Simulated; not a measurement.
# Ta wire along [100], 8 atoms a period: bands by functional and under strain

Wanted: the relaxed geometry and the bands of the Ta wire along [100], 8 atoms a period.

Program: an electronic-structure code. Level of theory: DFT PBE, plane waves, PAW; relaxation of a wire's period, in the first sound run; inputs show where later runs differ. Results are calculated unless marked as measured.

### Step 1. The starting structure

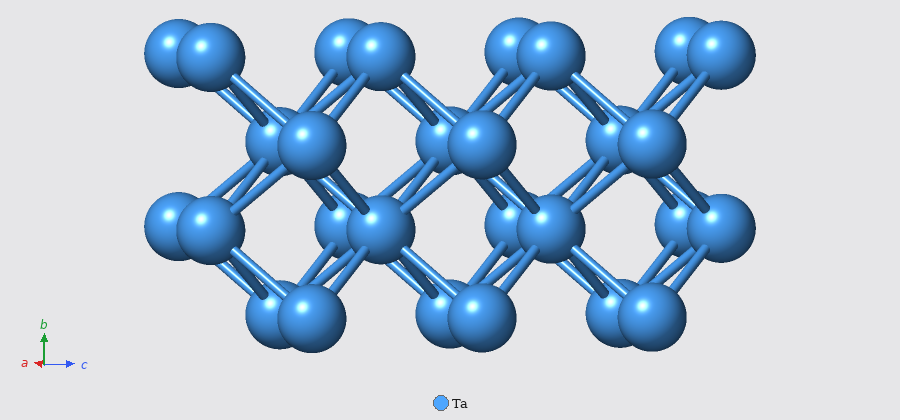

The starting structure, seen from the side, with the c axis across the page (tantalum blue). 1×1×3 cells are drawn. Some periodic images of atoms are drawn too.

The cell holds 8 atoms: 8 Ta. Cell: a = 11.780 Å, b = 11.780 Å, c = 3.320 Å, α = 90.0°, β = 90.0°, γ = 90.0°. Vacuum lies along a and b. The structure's axis is c.

As a file:

```cif
data_structure
_symmetry_space_group_name_H-M 'P 1'
_symmetry_Int_Tables_number 1
_cell_length_a 11.7800
_cell_length_b 11.7800
_cell_length_c 3.3200
_cell_angle_alpha 90.000
_cell_angle_beta 90.000
_cell_angle_gamma 90.000
_cell_volume 460.71
loop_
_atom_site_label
_atom_site_type_symbol
_atom_site_fract_x
_atom_site_fract_y
_atom_site_fract_z
_atom_site_occupancy
Ta1 Ta 0.42954 0.42954 0.00000 1
Ta2 Ta 0.42954 0.71138 0.00000 1
Ta3 Ta 0.71138 0.42954 0.00000 1
Ta4 Ta 0.71138 0.71138 0.00000 1
Ta5 Ta 0.28862 0.28862 0.50000 1
Ta6 Ta 0.28862 0.57046 0.50000 1
Ta7 Ta 0.57046 0.28862 0.50000 1
Ta8 Ta 0.57046 0.57046 0.50000 1
```

### Step 2. Relaxing the period

Band widths follow the bond lengths, so the wire is relaxed first. The atoms and the third cell vector are free; the box across stays fixed as vacuum. A Fermi-Dirac smearing is set since the result may be a metal. The pressure printed is a third of the stress's trace over the whole box, vacuum included; only the stress along the axis is relaxed.

input.yaml

```yaml
crystal:
  lattice:
    - [11.78, 0.0, 0.0]
    - [0.0, 11.78, 0.0]
    - [0.0, 0.0, 3.32]
  atoms:
    - { symbol: Ta, position: [0.429541596, 0.429541596, 0.0] }
    - { symbol: Ta, position: [0.429541596, 0.711375212, 0.0] }
    - { symbol: Ta, position: [0.711375212, 0.429541596, 0.0] }
    - { symbol: Ta, position: [0.711375212, 0.711375212, 0.0] }
    - { symbol: Ta, position: [0.288624788, 0.288624788, 0.5] }
    - { symbol: Ta, position: [0.288624788, 0.570458404, 0.5] }
    - { symbol: Ta, position: [0.570458404, 0.288624788, 0.5] }
    - { symbol: Ta, position: [0.570458404, 0.570458404, 0.5] }
kpoints:
  mp_grid: { grid: [1, 1, 25] }
scf:
  occupations: { method: fermi_dirac, width: 0.05 }
hamiltonian:
  xc: pbe
relax:
  cell: { fix: [a, b, alpha, beta, gamma] }
  max_steps: 60
```

Launch:

```sh
$ dft run input.yaml --threads 8 --pin off --max-ram 16384MiB --backend cpu --events-out ev --progress --plain --runs-dir out
```

Numbers of over 12 decimals in the logs are rounded to 6 here.

The log of the run:

```text
Engine: dft, x86_64-unknown-linux-gnu
Pseudopotentials: kind: paw
Pseudopotential: Ta, paw, valence charge 13, recommended cutoff 420 eV (normal), Ta.paw
Functional definition: PBE
  parameter kappa = 0.804
  parameter beta = 0.066725
  exchange = pbe_x(kappa = kappa, mu = beta*pi^2/3)
  correlation = pbe_c(beta = beta)
Crystal: 8 atoms, lattice volume = 460.711 Å³
Basis set: ecut = 420 eV, 9067 PW (Γ), exchange–correlation on 160×160×48 points (8 copies of the dense FFT grid, shifted against one another)
Bands: 63, of which v1, the nominal top of the filled ones, is band 52 counted from 1 (51 counted from 0)
Symmetry: 8 space group operations
Space group: Cmcm (ITA 63), of the structure as read, at distance tolerance 7.7e-5 Å
k-points: 13 of 25
Non-local potential: Ta, projectors of the file, l = 0: 3, l = 1: 2, l = 2: 2, l = 3: 1
PAW form: soft (Blöchl's): semilocal exchange-correlation on the pseudo side does not see the compensation charge
PAW one-centre angular grid: Ta, 590 points (default); XC on 64 Gauss nodes
Initial density: superposition of atomic densities (neutral atoms: chi_scale 0, normalization atom), corrected by the library's trained network
Initial wavefunctions: pseudopotential atomic-orbital guess
Functional: x = pbe(κ = 0.804, μ = 0.219515), c = pbe(β = 0.066725)
SCF iter   1: F=—  HF=-79441.615748 eV  |F-HF|=—  |Δ(HF+E_count)|=         —  Δρ=6.36e-3  dr2=4.37e-1  ethr=1.77e-3  ⟨swp⟩=10.4  Hψ=3610  notcnv=0
preconditioner: auto → LDOS  [metal: Δε(μ)=0.021 eV  Ē_g=2.700 eV  σ=0.050 eV  W_gap=0.10  n_scr=62 (ndim 8)  ℏωp=10.9 eV  f_vac=0.448  D(μ)=14.56/eV (n_scr^D=110)  β→1.0]
SCF iter   2: F=—  HF=-79441.578430 eV  |F-HF|=—  |Δ(HF+E_count)|=   3.73e-2  Δρ=2.69e-3  dr2=6.45e-2  ethr=4.21e-4  ⟨swp⟩=3.8  Hψ=1436  notcnv=0
SCF iter   3: F=—  HF=-79441.577893 eV  |F-HF|=—  |Δ(HF+E_count)|=   5.37e-4  Δρ=9.25e-4  dr2=1.71e-2  ethr=6.21e-5  ⟨swp⟩=2.1  Hψ=1446  notcnv=0
SCF iter   4: F=—  HF=-79441.577501 eV  |F-HF|=—  |Δ(HF+E_count)|=   3.93e-4  Δρ=4.94e-4  dr2=2.84e-3  ethr=1.65e-5  ⟨swp⟩=2.0  Hψ=1053  notcnv=0
SCF iter   5: F=—  HF=-79441.577478 eV  |F-HF|=—  |Δ(HF+E_count)|=   2.22e-5  Δρ=1.25e-4  dr2=2.70e-4  ethr=2.73e-6  ⟨swp⟩=2.2  Hψ=1110  notcnv=0
SCF iter   6: F=—  HF=-79441.577515 eV  |F-HF|=—  |Δ(HF+E_count)|=   3.70e-5  Δρ=5.21e-5  dr2=4.85e-5  ethr=2.60e-7  ⟨swp⟩=2.2  Hψ=1134  notcnv=0
SCF iter   7: F=—  HF=-79441.577561 eV  |F-HF|=—  |Δ(HF+E_count)|=   4.54e-5  Δρ=1.81e-5  dr2=1.91e-6  ethr=4.66e-8  ⟨swp⟩=2.1  Hψ=1098  notcnv=0
SCF iter   8: F=—  HF=-79441.577563 eV  |F-HF|=—  |Δ(HF+E_count)|=   2.13e-6  Δρ=7.08e-6  dr2=3.16e-7  ethr=1.83e-9  ⟨swp⟩=2.9  Hψ=1483  notcnv=0
SCF iter   9: F=-79441.577563 eV  HF=-79441.577563 eV  |F-HF|=1.12e-8  |Δ(HF+E_count)|=   3.42e-7  Δρ=2.36e-6  dr2=5.86e-8  ethr=9.62e-11  ⟨swp⟩=6.1  Hψ=3069  notcnv=0
SCF 1 converged in 9 iterations: F = -79441.577563 eV  dr2 = 5.86e-8
  greatest PAW one-centre occupation: 0.999 electrons in one spin orbital (limit 2), on the Ta atom at site 7 (counted from 0), in its partial waves of l = 0
relax step   1: F+E_penalty+E_count = -79441.57756323 eV  Δ(F+E_penalty+E_count) = +0.000e0 eV  max|allowed force component| = 2.049e0 eV/Å  Δτ_max = 0.0000 Å  P = -7.259 GPa  Ω = 460.711 Å³  fix = [a, b, alpha, beta, gamma]  reactions: a -6.186, b -6.186 GPa; gamma +1.765 GPa/rad  (9 SCF iters, dr2 threshold 1.00e-7 eV, accepted)
Crystal: 8 atoms, lattice volume = 444.893 Å³
Basis set: ecut = 420 eV, 8755 PW (Γ), exchange–correlation on 160×160×48 points (8 copies of the dense FFT grid, shifted against one another)
Initial density: handed on by an earlier stage of this run
Initial wavefunctions: those handed on with the density
SCF iter   1: F=—  HF=-79443.834545 eV  |F-HF|=—  |Δ(HF+E_count)|=         —  Δρ=1.58e-2  dr2=5.89e0  ethr=3.10e-3  ⟨swp⟩=10.8  Hψ=3968  notcnv=0
preconditioner: auto → LDOS  [metal: Δε(μ)=0.018 eV  Ē_g=3.158 eV  σ=0.050 eV  W_gap=0.09  n_scr=66 (ndim 8)  ℏωp=11.1 eV  f_vac=0.482  D(μ)=12.55/eV (n_scr^D=82)  β→1.0]
SCF iter   2: F=—  HF=-79443.448814 eV  |F-HF|=—  |Δ(HF+E_count)|=   3.86e-1  Δρ=8.68e-3  dr2=1.22e0  ethr=3.10e-3  ⟨swp⟩=3.6  Hψ=1437  notcnv=0  defer=2
SCF iter   3: F=—  HF=-79443.380182 eV  |F-HF|=—  |Δ(HF+E_count)|=   6.86e-2  Δρ=2.46e-3  dr2=1.09e-1  ethr=1.17e-3  ⟨swp⟩=3.1  Hψ=1281  notcnv=0  defer=2
SCF iter   4: F=—  HF=-79443.371517 eV  |F-HF|=—  |Δ(HF+E_count)|=   8.66e-3  Δρ=6.69e-4  dr2=6.61e-3  ethr=1.05e-4  ⟨swp⟩=2.5  Hψ=1278  notcnv=0  defer=2
SCF iter   5: F=—  HF=-79443.372288 eV  |F-HF|=—  |Δ(HF+E_count)|=   7.71e-4  Δρ=2.53e-4  dr2=9.84e-4  ethr=6.36e-6  ⟨swp⟩=2.1  Hψ=1126  notcnv=0  defer=1
SCF iter   6: F=—  HF=-79443.372333 eV  |F-HF|=—  |Δ(HF+E_count)|=   4.53e-5  Δρ=8.44e-5  dr2=9.67e-5  ethr=9.47e-7  ⟨swp⟩=2.0  Hψ=1086  notcnv=0  defer=1
SCF iter   7: F=—  HF=-79443.372375 eV  |F-HF|=—  |Δ(HF+E_count)|=   4.16e-5  Δρ=4.21e-5  dr2=2.80e-5  ethr=9.30e-8  ⟨swp⟩=2.3  Hψ=1172  notcnv=0  defer=1
SCF iter   8: F=—  HF=-79443.372374 eV  |F-HF|=—  |Δ(HF+E_count)|=   4.33e-7  Δρ=1.11e-5  dr2=1.09e-6  ethr=2.69e-8  ⟨swp⟩=2.0  Hψ=1105  notcnv=0  defer=1
SCF iter   9: F=-79443.372374 eV  HF=-79443.372374 eV  |F-HF|=4.66e-9  |Δ(HF+E_count)|=   3.46e-7  Δρ=4.19e-6  dr2=1.43e-7  ethr=7.69e-10  ⟨swp⟩=5.9  Hψ=3190  notcnv=0
SCF 2 converged in 9 iterations: F = -79443.372374 eV  dr2 = 1.43e-7
  greatest PAW one-centre occupation: 1.000 electrons in one spin orbital (limit 2), on the Ta atom at site 7 (counted from 0), in its partial waves of l = 0
relax step   2: F+E_penalty+E_count = -79443.37237447 eV  Δ(F+E_penalty+E_count) = -1.795e0 eV  max|allowed force component| = 6.297e-1 eV/Å  Δτ_max = 0.1949 Å  P = -1.586 GPa  Ω = 444.893 Å³  energy of the carried Pulay correction = +1.587e-3 eV  fix = [a, b, alpha, beta, gamma]  reactions: a -0.942, b -0.942 GPa; gamma +1.001 GPa/rad  (9 SCF iters, dr2 threshold 8.00e-7 eV, accepted)
Crystal: 8 atoms, lattice volume = 422.452 Å³
Basis set: ecut = 420 eV, 8235 PW (Γ), exchange–correlation on 160×160×48 points (8 copies of the dense FFT grid, shifted against one another)
SCF iter   1: F=—  HF=-79443.886743 eV  |F-HF|=—  |Δ(HF+E_count)|=         —  Δρ=1.53e-2  dr2=3.40e0  ethr=3.10e-3  ⟨swp⟩=11.2  Hψ=4193  notcnv=0
preconditioner: auto → LDOS  [metal: Δε(μ)=0.032 eV  Ē_g=3.269 eV  σ=0.050 eV  W_gap=0.16  n_scr=58 (ndim 8)  ℏωp=11.4 eV  f_vac=0.480  D(μ)=13.37/eV (n_scr^D=110)  β→1.0]
SCF iter   2: F=—  HF=-79443.642186 eV  |F-HF|=—  |Δ(HF+E_count)|=   2.45e-1  Δρ=6.00e-3  dr2=5.63e-1  ethr=3.10e-3  ⟨swp⟩=3.4  Hψ=1374  notcnv=0  defer=5
SCF iter   3: F=—  HF=-79443.616211 eV  |F-HF|=—  |Δ(HF+E_count)|=   2.60e-2  Δρ=2.42e-3  dr2=1.18e-1  ethr=5.41e-4  ⟨swp⟩=3.3  Hψ=1350  notcnv=0  defer=5
SCF iter   4: F=—  HF=-79443.605383 eV  |F-HF|=—  |Δ(HF+E_count)|=   1.08e-2  Δρ=6.44e-4  dr2=5.26e-3  ethr=1.13e-4  ⟨swp⟩=2.0  Hψ=1266  notcnv=0  defer=5
SCF iter   5: F=—  HF=-79443.605290 eV  |F-HF|=—  |Δ(HF+E_count)|=   9.37e-5  Δρ=2.02e-4  dr2=4.43e-4  ethr=5.06e-6  ⟨swp⟩=2.1  Hψ=1072  notcnv=0  defer=5
SCF iter   6: F=—  HF=-79443.605510 eV  |F-HF|=—  |Δ(HF+E_count)|=   2.20e-4  Δρ=8.26e-5  dr2=5.28e-5  ethr=4.26e-7  ⟨swp⟩=2.0  Hψ=1110  notcnv=0  defer=5
SCF iter   7: F=—  HF=-79443.605548 eV  |F-HF|=—  |Δ(HF+E_count)|=   3.81e-5  Δρ=3.13e-5  dr2=7.27e-6  ethr=5.07e-8  ⟨swp⟩=2.6  Hψ=1439  notcnv=0  defer=5
SCF iter   8: F=—  HF=-79443.605553 eV  |F-HF|=—  |Δ(HF+E_count)|=   5.33e-6  Δρ=1.14e-5  dr2=1.01e-6  ethr=6.99e-9  ⟨swp⟩=2.2  Hψ=1203  notcnv=0  defer=5
SCF iter   9: F=-79443.605554 eV  HF=-79443.605554 eV  |F-HF|=2.42e-8  |Δ(HF+E_count)|=   5.80e-7  Δρ=3.30e-6  dr2=1.11e-7  ethr=7.69e-10  ⟨swp⟩=5.0  Hψ=2950  notcnv=0
SCF 3 converged in 9 iterations: F = -79443.605554 eV  dr2 = 1.11e-7
relax step   3: F+E_penalty+E_count = -79443.60555378 eV  Δ(F+E_penalty+E_count) = -2.332e-1 eV  max|allowed force component| = 8.843e-1 eV/Å  Δτ_max = 0.1687 Å  P = +1.146 GPa  Ω = 422.452 Å³  energy of the carried Pulay correction = +3.935e-3 eV  fix = [a, b, alpha, beta, gamma]  reactions: a +1.021, b +1.021 GPa; gamma -0.853 GPa/rad  (9 SCF iters, dr2 threshold 8.00e-7 eV, accepted)
[...]
relax step   4: F+E_penalty+E_count = -79443.73011984 eV  Δ(F+E_penalty+E_count) = -1.246e-1 eV  max|allowed force component| = 1.912e-1 eV/Å  Δτ_max = 0.0869 Å  P = -0.212 GPa  Ω = 426.460 Å³  energy of the carried Pulay correction = +3.507e-3 eV  fix = [a, b, alpha, beta, gamma]  reactions: a -0.188, b -0.188 GPa; gamma -0.117 GPa/rad  (8 SCF iters, dr2 threshold 8.00e-7 eV, accepted)
[...]
relax step   5: F+E_penalty+E_count = -79443.73605448 eV  Δ(F+E_penalty+E_count) = -5.935e-3 eV  max|allowed force component| = 3.523e-2 eV/Å  Δτ_max = 0.0077 Å  P = -0.227 GPa  Ω = 424.865 Å³  energy of the carried Pulay correction = +3.677e-3 eV  fix = [a, b, alpha, beta, gamma]  reactions: a -0.252, b -0.252 GPa; gamma -0.066 GPa/rad  (6 SCF iters, dr2 threshold 8.00e-7 eV, accepted)
[...]
relax step   6: F+E_penalty+E_count = -79443.73691973 eV  Δ(F+E_penalty+E_count) = -8.653e-4 eV  max|allowed force component| = 1.757e-2 eV/Å  Δτ_max = 0.0043 Å  P = -0.135 GPa  Ω = 423.734 Å³  energy of the carried Pulay correction = +3.798e-3 eV  fix = [a, b, alpha, beta, gamma]  reactions: a -0.201, b -0.201 GPa; gamma -0.022 GPa/rad  (6 SCF iters, dr2 threshold 7.88e-8 eV, accepted)
[...]
relax step   7: F+E_penalty+E_count = -79443.73698531 eV  Δ(F+E_penalty+E_count) = -6.558e-5 eV  max|allowed force component| = 2.863e-3 eV/Å  Δτ_max = 0.0018 Å  P = -0.118 GPa  Ω = 423.886 Å³  energy of the carried Pulay correction = +3.782e-3 eV  fix = [a, b, alpha, beta, gamma]  reactions: a -0.177, b -0.177 GPa; gamma -0.011 GPa/rad  (6 SCF iters, dr2 threshold 1.93e-8 eV, accepted)
Initial wavefunctions: pseudopotential atomic-orbital guess (no wavefunctions were taken with the density)
iter 1 solved again at ethr=1.11e-6 eV; its pass at ethr=3.10e-3 eV (dr2=1.15e-3 eV) is discarded
SCF iter   1: F=—  HF=-79443.734821 eV  |F-HF|=—  |Δ(HF+E_count)|=         —  Δρ=6.33e-5  dr2=1.82e-6  ethr=1.11e-6  ⟨swp⟩=4.6  Hψ=6222  notcnv=0
eigensolver tolerance schedule: the retry pair's looser diagonalisation over-reported the residual by 631.73 of it (diagonalisation noise at 0.29 of the residual, at the tolerance the schedule requests for it); recorded, not acted on — ethr = c·dr2/N_el stays at c = 1.0e-1
preconditioner: auto → LDOS  [metal: Δε(μ)=0.035 eV  Ē_g=3.113 eV  σ=0.050 eV  W_gap=0.17  n_scr=58 (ndim 8)  ℏωp=11.4 eV  f_vac=0.474  D(μ)=11.55/eV (n_scr^D=74)  β→1.0]
SCF iter   2: F=—  HF=-79443.734805 eV  |F-HF|=—  |Δ(HF+E_count)|=   1.51e-5  Δρ=4.64e-6  dr2=4.96e-8  ethr=1.75e-9  ⟨swp⟩=3.1  Hψ=1722  notcnv=0
SCF iter   3: F=—  HF=-79443.734805 eV  |F-HF|=—  |Δ(HF+E_count)|=   6.32e-9  Δρ=1.17e-6  dr2=1.27e-8  ethr=4.77e-11  ⟨swp⟩=2.6  Hψ=1572  notcnv=0
SCF iter   4: F=—  HF=-79443.734805 eV  |F-HF|=—  |Δ(HF+E_count)|=   1.86e-9  Δρ=3.26e-7  dr2=1.54e-9  ethr=1.22e-11  ⟨swp⟩=2.5  Hψ=1439  notcnv=0
SCF iter   5: F=-79443.734805 eV  HF=-79443.734805 eV  |F-HF|=8.73e-11  |Δ(HF+E_count)|=  1.89e-10  Δρ=1.04e-7  dr2=3.77e-11  ethr=1.00e-12  ⟨swp⟩=4.6  Hψ=3881  notcnv=0
SCF 8 converged in 5 iterations: F = -79443.734805 eV  dr2 = 3.77e-11
relax step   8: F+E_penalty+E_count = -79443.73480542 eV  Δ(F+E_penalty+E_count) = +2.180e-3 eV  max|allowed force component| = 2.670e-3 eV/Å  Δτ_max = 0.0000 Å  P = -0.124 GPa  Ω = 423.886 Å³  fix = [a, b, alpha, beta, gamma]  reactions: a -0.180, b -0.180 GPa; gamma -0.011 GPa/rad  stress off target by 1.28e-2 GPa on what of the cell is left free  SCF on the basis re-selected at this cell (its energy is not comparable with the rows above)  (5 SCF iters)
basis re-selected at this cell: Δ(F+E_penalty+E_count) = +2.180e-3 eV, ΔP = -0.006 GPa vs the last step (what re-selecting the basis moved, of the pressure what is left beyond the Pulay correction that the steps carried, after the strain that the cell walked since its last selection, with what the two solves' SCF thresholds leave and, on support functions, any second-order correction that the steps lacked; it is no m [...]
SCF converged after 5 iterations
Free energy (F): -79443.734805 eV
Harris-Foulkes:  -79443.734805 eV  (|F-HF|=8.73e-11)
Internal energy: -79443.637470 eV  (E = F + TS)
E sigma→0 (E₀):  -79443.686138 eV
Entropy (-TS):   -0.097336 eV (-12.167 meV/atom)
Fermi energy:    4.254891 eV
--- Per-component energies (eV) ---
  E_band       = -2375.865228
  E_kinetic    = 2913.977828
  E_local      = -31270.666424  (includes V_loc(G=0)·N_el)
  E_nonlocal   = 124.317762
  E_hartree    = 14185.682902
  E_xc         = -1733.820142
  E_vxc        = -1613.642789  (∫ρ·V_xc dr)
  E_paw        = -67172.305738  (= ΣΔE_a)
  E_vpaw       = -901.218712  (= ΣTr[D̂ρ^β])
  E_aug_tail   = 0.001214  (compensation charges beyond the density's cutoff)
  E_ewald      = 3509.175128
  E_smearing   = -0.097336  (= −TS)
  E_closure    = -0.000000  (closes the sum)
  Σ components = -79443.734805   (vs F -79443.734805, Δ=0.00e0)
--- Forces (eV/Å), atoms counted from 1 ---
  atom   1  Ta     0.00140137     0.00140137     0.00000000
  atom   2  Ta     0.00100011    -0.00267018     0.00000000
  atom   3  Ta    -0.00267018     0.00100011    -0.00000000
  atom   4  Ta     0.00084400     0.00084400     0.00000000
  atom   5  Ta    -0.00084400    -0.00084400    -0.00000000
  atom   6  Ta     0.00267018    -0.00100011     0.00000000
  atom   7  Ta    -0.00100011     0.00267018    -0.00000000
  atom   8  Ta    -0.00140137    -0.00140137    -0.00000000
  max |Σ_I F_I| component: 4.34e-19 eV/Å
--- Stress (GPa, compression-positive) ---
       -0.179815       0.010961      -0.000000
        0.010961      -0.179815      -0.000000
       -0.000000      -0.000000      -0.012805
  P = ⅓ Tr σ = -0.1241 GPa (-1.241 kbar)
--- Relaxed structure (7 steps of the walk, 7 accepted, 1 SCFs on fresh bases) ---
  F+E_penalty+E_count = -79443.73480542 eV   max|allowed force component| = 2.670e-3 eV/Å   (the final SCF, on the basis selected at the relaxed cell)
  cell:  # Å, volume = 423.8859 Å³
    - [11.78, 0, 0]
    - [0, 11.78, 0]
    - [0, 0, 3.054628]
  atoms:
    - { symbol: Ta, position: [0.431258, 0.431258, 0] }
    - { symbol: Ta, position: [0.430805, 0.709074, 0] }
    - { symbol: Ta, position: [0.709074, 0.430805, 0] }
    - { symbol: Ta, position: [0.695442, 0.695442, 0] }
    - { symbol: Ta, position: [0.304558, 0.304558, 0.500000] }
    - { symbol: Ta, position: [0.290926, 0.569195, 0.500000] }
    - { symbol: Ta, position: [0.569195, 0.290926, 0.500000] }
    - { symbol: Ta, position: [0.568742, 0.568742, 0.500000] }
```

Wall time 10 s (8 threads of AMD EPYC 9R45, shared host); peak memory 1.6 GiB; 73 s of CPU time.

Relaxation path:

```
step  energy less that of the first step (eV)  largest force component (eV/Å)  pressure (GPa)  volume (Å³)
   1                                   0.0000                          2.0488           -7.26       460.71
   2                                  -1.7948                          0.6297           -1.59       444.89
   3                                  -2.0280                          0.8843            1.15       422.45
   4                                  -2.1526                          0.1912           -0.21       426.46
   5                                  -2.1585                          0.0352           -0.23       424.87
   6                                  -2.1594                          0.0176           -0.13       423.73
   7                                  -2.1594                          0.0029           -0.12       423.89
  8*                                  -2.1572                          0.0027           -0.12       423.89
```

Relaxation steps marked * repeat the geometry before them on a plane-wave basis chosen anew for their cell, so energy and pressure can jump there.

Forces are held to the 8 operations that the run works with; a distortion that breaks them can't arise in this run.

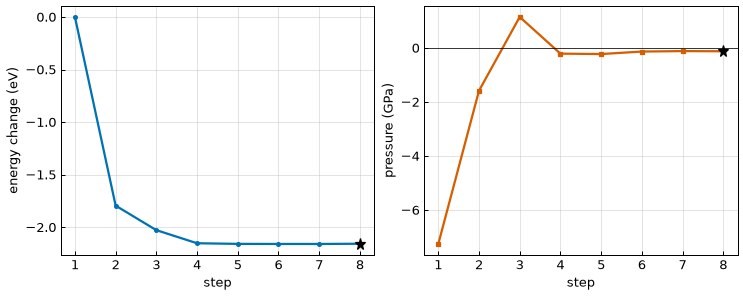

Energy and pressure along the relaxation. Stars mark steps on a basis chosen anew.

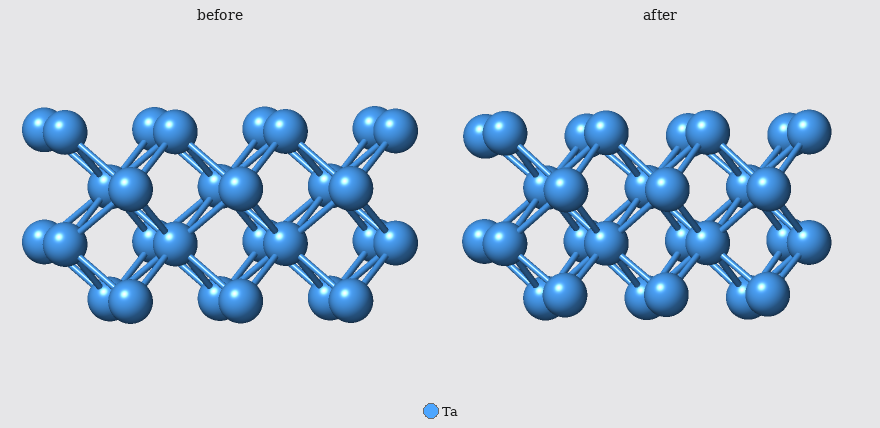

Before and after, at one scale.

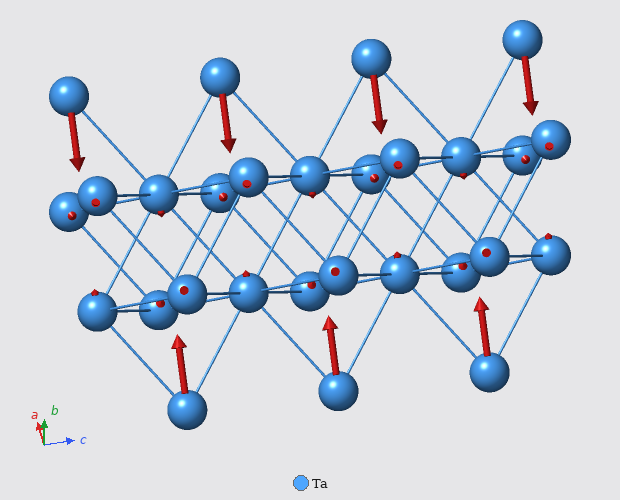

Displacements in the relaxation, exaggerated, measured against the changing cell; the longest in the cell stands for 0.27 Å. 1×1×3 cells are drawn. Some periodic images of atoms are drawn too.

```
cell as run  before  after  change
      c (Å)   3.320  3.055  -8.0 %
```

The atoms that moved most (Å, along periodic axes as changes of fractional coordinates times the final cell, across vacuum about the mean position):

```
atom      dx      dy     dz  length
 Ta5   0.188   0.188  0.000   0.265
 Ta4  -0.188  -0.188  0.000   0.265
 Ta6   0.027  -0.015  0.000   0.031
 Ta7  -0.015   0.027  0.000   0.031
 Ta2   0.015  -0.027  0.000   0.031
 Ta3  -0.027   0.015  0.000   0.031
 Ta8  -0.020  -0.020  0.000   0.029
 Ta1   0.020   0.020  0.000   0.029
```

Numbers from this step:

```
energy at zero smearing    : -79443.6861 eV
cell length along the wire : 3.055 Å
```

The cell's length comes to 3.055 Å with spin left out.

(Continued in part 2 of 3.)

[Logs are printed without paths, hosts, clocks, repeated set-up lines and the standing remarks that a program may print on its own settings, such as how far it seeks lower states.]

[Hosts, paths, dates, database ids (printed as entryN), source tags and the programs' standing remarks are cut or masked in the printed files.]
